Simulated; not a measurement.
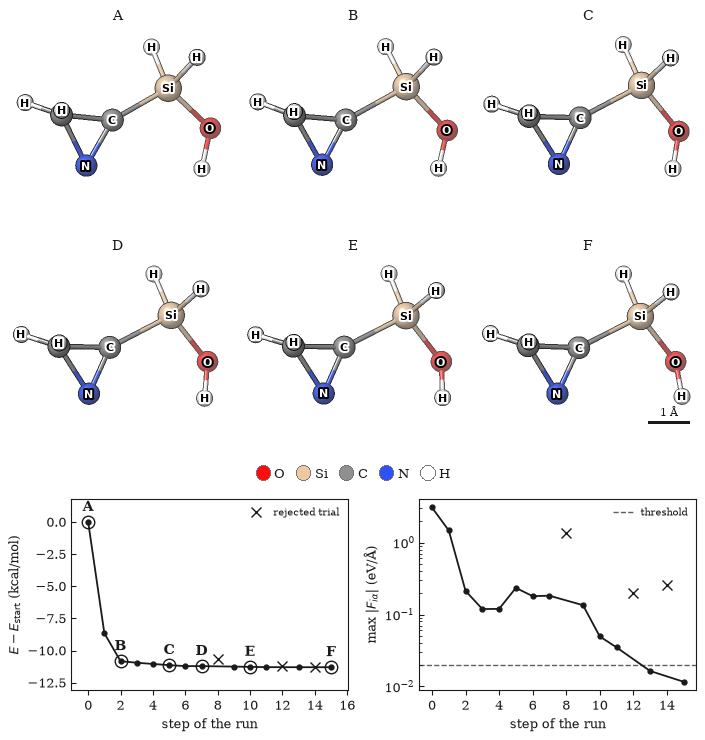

Frames of a relaxation of C2H5NOSi, marked on the history of the run. The picture is a ball-and-stick view, seen at a tilt.

The run was meant to prepare an end point of a later path (hydrogen shift) calculation, from a guessed geometry; whether the relaxed structure still is that end point isn't judged here.

The calculation used an electronic-structure code, RKS PBE0/def2-mTZVP. Settings: no spin polarisation; force threshold 0.02 eV/Å; at most 50 steps.

**What happens along the run?**

The atom that moves furthest after the best rigid fit is an H atom (0.30 Å). By element the largest moves are H 0.30 Å, O 0.23 Å, Si 0.11 Å, C 0.11 Å, N 0.06 Å. Near-neighbour distances that change, for instance: C–Si 1.727 → 1.868 Å, H–O 1.018 → 0.962 Å, C–N 1.305 → 1.261 Å, C–C 1.433 → 1.463 Å. Among the angles between lasting bonds that change: Si–C–N 146.9° → 140.0°, Si–C–C 147.8° → 153.4°, H–Si–H 104.9° → 110.4°. Among other motions, torsion angles change about O–Si by about 40°. Over 12 accepted moves (15 points after the start) the energy falls by 11.3 kcal/mol. The largest force component goes from 3.1 to 0.012 eV/Å. The line search rejected the trial steps at points 8, 12, 14 of the run, counted from 0. The forces were under the threshold at step 13 (counted from 0), but the run went on from there. From step 0 to 2: the Si atom moves most (0.10 Å), energy −10.8 kcal/mol. From step 2 to 5: O and H atoms move most (0.10 Å), energy −0.31 kcal/mol. From step 5 to 7: an H atom moves most (0.06 Å), energy −0.08 kcal/mol. From step 7 to 10: an H atom moves most (0.08 Å), energy −0.06 kcal/mol. From step 10 to 15: an H atom moves most (0.11 Å), energy −0.03 kcal/mol.

```tsv
step	E − E(0), kcal/mol	largest force component, eV/Å	note
0	0.00	3.0704	
1	-8.65	1.4711	
2	-10.82	0.2130	
3	-10.95	0.1191	
4	-11.04	0.1197	
5	-11.13	0.2341	
6	-11.21	0.1800	
7	-11.21	0.1825	
8	-10.62	1.3709	rejected
9	-11.24	0.1348	
10	-11.27	0.0495	
11	-11.29	0.0349	
12	-11.24	0.1961	rejected
13	-11.29	0.0164	
14	-11.27	0.2543	rejected
15	-11.30	0.0116
```

The PBE0/def2-mTZVP relaxation behind this (10 atoms in its input) took 55 s on 2 threads of Arm Neoverse V1, with a peak memory of 0.25 GiB. Launch command: `dft run input.yaml --threads 2 --pin off --max-ram 3072MiB --backend cpu --events-out ev --progress --plain --runs-dir out`. The host was shared with other jobs. The program was a development build.
